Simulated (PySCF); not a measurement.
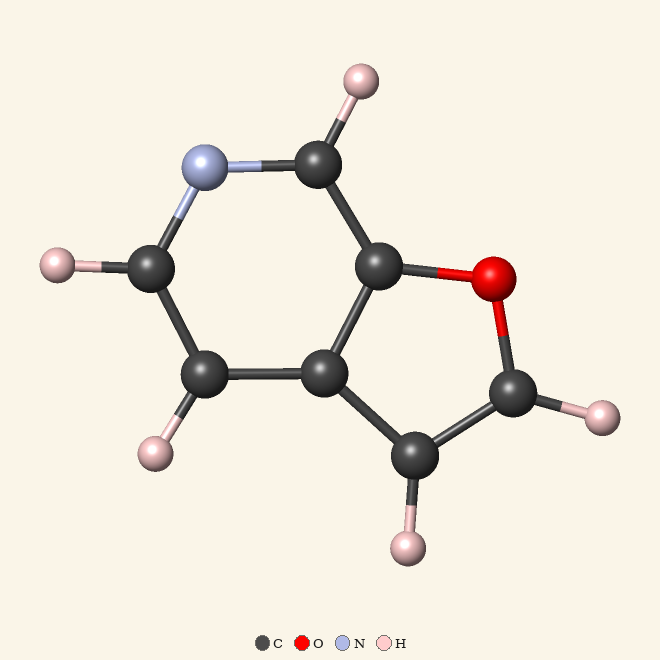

The picture comes from a calculation with PySCF.

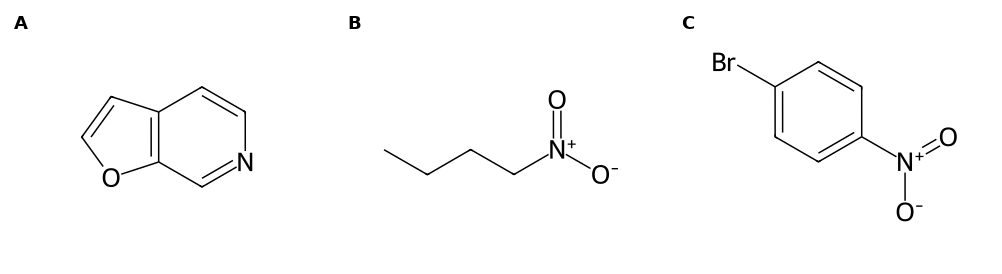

**Which structural formula matches the 3D model?**

A, `c1cc2ccoc2cn1`.

Run times: 3 timed runs behind this (inputs of 14 to 16 atoms) took 43 s to 2.6 min of wall time each, on one thread of Arm Neoverse V2 or Intel Xeon Platinum 8488C. The hosts were shared with other jobs.
